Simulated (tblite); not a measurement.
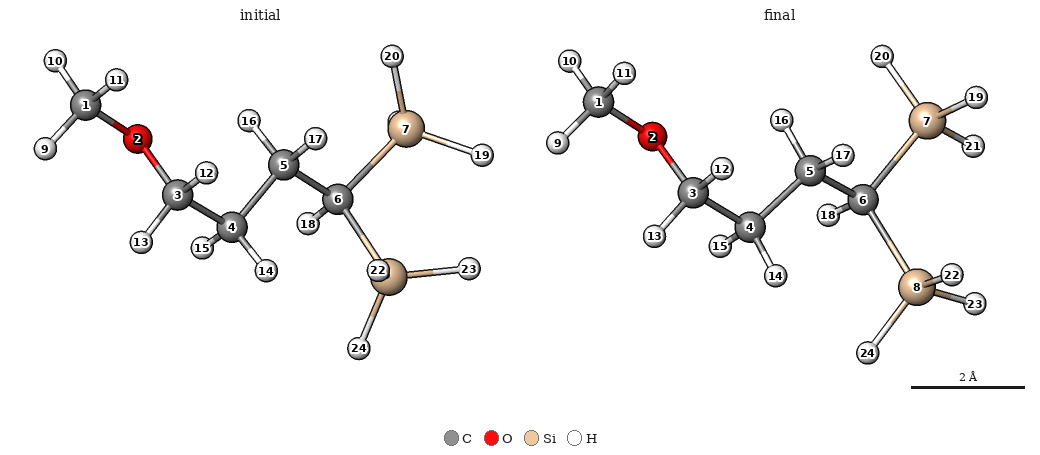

The structure of C5H16OSi2 before (left) and after (right) a relaxation, at one scale.

The picture is a ball-and-stick view, seen at a tilt.

Method: GFN2-xTB geometry optimisation, gas phase (tblite). 

Question: Describe what moved and what it gained.

Answer: H19 moves most after the best rigid fit: 1.40 Å. Largest moves by element: H 1.40 Å, Si 0.38 Å, C 0.19 Å, O 0.11 Å. Near-neighbour distances that change, for instance: C6–Si8 1.861 → 1.906 Å, C5–H16 1.132 → 1.093 Å, C6–Si7 1.869 → 1.907 Å, C4–C5 1.503 → 1.527 Å. Bond angles that change, for instance: C4–C5–C6 105.9° → 113.5°, C4–C5–H17 115.0° → 109.0°, C5–C6–Si8 108.0° → 113.0°. Among other motions, groups turn about C6–Si7 by about 60°, C6–Si8 by about 35°. The energy falls by 63.4 kJ/mol in 245 geometry steps. Cost: 3.8 s on 1 thread of Arm Neoverse N1 (shared host).
